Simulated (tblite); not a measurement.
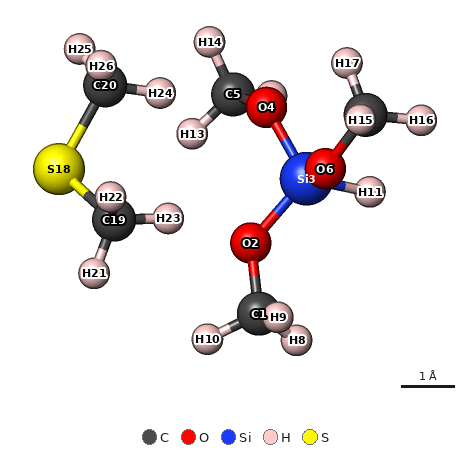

Figure 1. The input geometry (ball-and-stick view, seen at a tilt; atoms are numbered from 1 in the order of the input). Bond lengths as drawn: C–H 1.08 to 1.09 Å, C–O 1.40 Å, C–S 1.81 Å, H–Si 1.46 Å and O–Si 1.62 Å.

# Frequency calculation of C₅H₁₆O₃SSi

The run: frequency calculation of C₅H₁₆O₃SSi, SMILES CO[SiH](OC)OC.CSC. Method and program: GFN2-xTB harmonic vibrations, gas phase (tblite 0.8.0).

Input
```
{"job": {"kind": "ir", "xc": "GFN2-xTB", "basis": "xTB"}, "charge": 0, "multiplicity": 1}
C      2.326795    -1.065586     0.521677
O      0.936166    -0.934509     0.449993
Si     0.056290     0.088913    -0.437667
O     -1.494702    -0.117101    -0.024283
C     -2.249508    -1.296715    -0.067816
O      0.466650     1.591104     0.005253
C     -0.130631     2.791919    -0.394363
H      2.718362    -1.477063    -0.410814
H      2.799365    -0.099172     0.705862
H      2.553479    -1.747825     1.341466
H      0.259519    -0.129070    -1.869749
H     -2.346567    -1.650986    -1.095825
H     -1.776955    -2.075839     0.531566
H     -3.238267    -1.072727     0.334201
H      0.289215     3.592252     0.215774
H      0.079677     2.990014    -1.447724
H     -1.211774     2.751415    -0.253388
S     -0.693832    -1.067775     4.160578
C      0.767483    -0.053028     3.809330
C     -1.942569     0.027267     3.432154
H      1.634367    -0.604487     4.158383
H      0.688074     0.890321     4.343733
H      0.829863     0.113962     2.738352
H     -1.695756     0.203403     2.389344
H     -2.899009    -0.478166     3.515346
H     -1.967494     0.962703     3.986016
```

The first line tells a small driver script what to run in tblite; the rest is the geometry in Å.

Hardware: 1 CPU thread, shared host.

Launched with:
```bash
OMP_NUM_THREADS=1 python <driver script> task.json out
```

What the program printed
```
mode    cm-1     km/mol
  1     -21.9      0.72
  2       9.2      0.31
  3      25.5      3.88
  4      33.6      2.59
  5      70.5      2.67
  6      72.6      3.00
  7      77.6      0.57
  8      95.7      7.54
  9      97.6      3.12
 10      98.6     11.85
 11     103.2      0.32
 12     105.5      0.21
 13     162.4      0.73
 14     164.0      0.70
 15     184.7      0.34
 16     201.5      0.32
 17     206.1      0.01
 18     271.6      1.06
 19     328.5     33.91
 20     332.1     60.07
 21     333.9     30.42
 22     708.3    129.48
 23     721.9      1.67
 24     732.3     69.78
 25     735.1     68.17
 26     746.8     17.21
 27     821.5    187.92
 28     824.8    183.20
 29     899.9      2.46
 30     935.1      0.31
 31     973.3      1.93
 32    1013.8     23.29
 33    1132.2     26.43
 34    1132.8      7.90
 35    1133.8      1.41
 36    1138.8    181.82
 37    1140.6    124.13
 38    1142.3      0.77
 39    1158.5    175.60
 40    1161.9    213.93
 41    1174.8     32.13
 42    1315.4      4.49
 43    1323.9      2.46
 44    1408.9      0.03
 45    1411.9      2.17
 46    1412.1      1.31
 47    1445.4      7.27
 48    1449.9      0.91
 49    1454.2      8.79
 50    1457.4      6.49
 51    1476.2      2.52
 52    1476.5      3.57
 53    1477.4      4.04
 54    1484.7      5.21
 55    1485.8      3.54
 56    1486.9      2.90
 57    2255.3    270.43
 58    2952.8     39.28
 59    2956.5     39.44
 60    2960.1     57.35
 61    2969.9     36.24
 62    2973.0     34.67
 63    2978.8     28.87
 64    2986.8     29.00
 65    2987.3     22.02
 66    2990.2     20.50
 67    3011.8     12.64
 68    3014.5     15.92
 69    3039.4      1.15
 70    3042.6      0.67
 71    3059.3      8.11
 72    3063.1      6.60
ZPE 545.691  H(298)-E 595.676  G(298)-E 425.534 kJ/mol  S 570.66 J/(mol K)
```

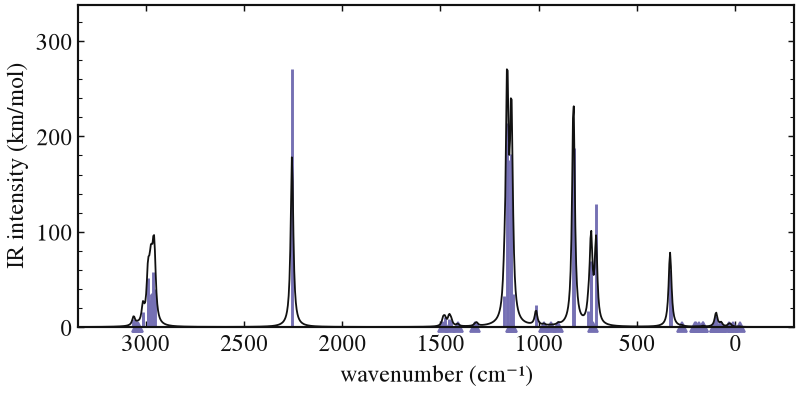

Figure 2. Harmonic infrared spectrum, unscaled: sticks (degenerate modes added up, dark ones marked on the axis) with a Lorentzian envelope of 16 cm⁻¹ full width, scaled to the tallest stick; imaginary modes are drawn at negative wavenumbers. 72 modes from 22i to 3063 cm⁻¹, 1 imaginary beyond 8i (22i cm⁻¹): not a clean minimum; so soft a mode can be a shallow saddle, an incomplete relaxation or noise of the force constants. The strongest line is at 2255 cm⁻¹ (270 km/mol).

Results in brief

- outcome: converged
- total energy: −983.9792 eV
- zero-point energy: 130.4230 kcal/mol
- wall time: 1.5 s
- peak memory: 0.4 GiB

Hardware: one thread of Arm Neoverse V2. The machine was shared with other jobs.
